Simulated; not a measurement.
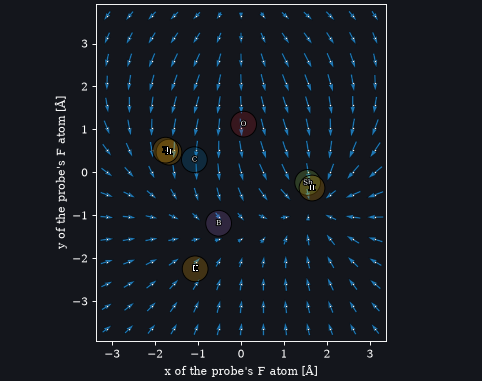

CH₄BOSb (SMILES [BH]1C[O][SbH]1) with the probe F-. 
- The probe is moved over a plane parallel to the molecule's main plane, 4.01 Å above it.
- First axis: x of the probe's F atom. Second axis: y of the probe's F atom.
- Nothing is relaxed (molecule and probe rigid).
- Grid: 13 × 15 points.
- Computed with RHF/def2-SVPD.

The picture shows dots at the grid points, arrows along the force (downhill), their lengths compressed, labelled circles for the molecule's atoms, projected on the plane.

The arrows alone are given. Where is the energy lowest?

The arrows converge at about x of the probe's F atom = 1.60 Å, y of the probe's F atom = −0.85 Å (read from the interpolated surface).

The energy map of the same scan:

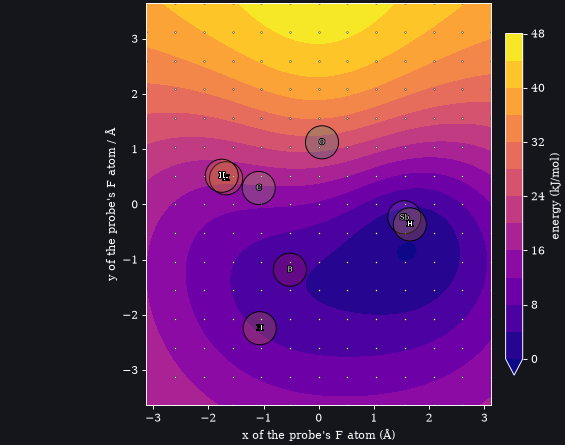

Energies are in kJ/mol, from the lowest grid point; between grid points the surface is interpolated.

Run time: a run of the calculation behind this (9 atoms in its input) needed 27 min (wall time) on one thread of Intel Xeon Platinum 8259CL (Skylake/Cascade Lake). The host was shared, and the program was a development build.
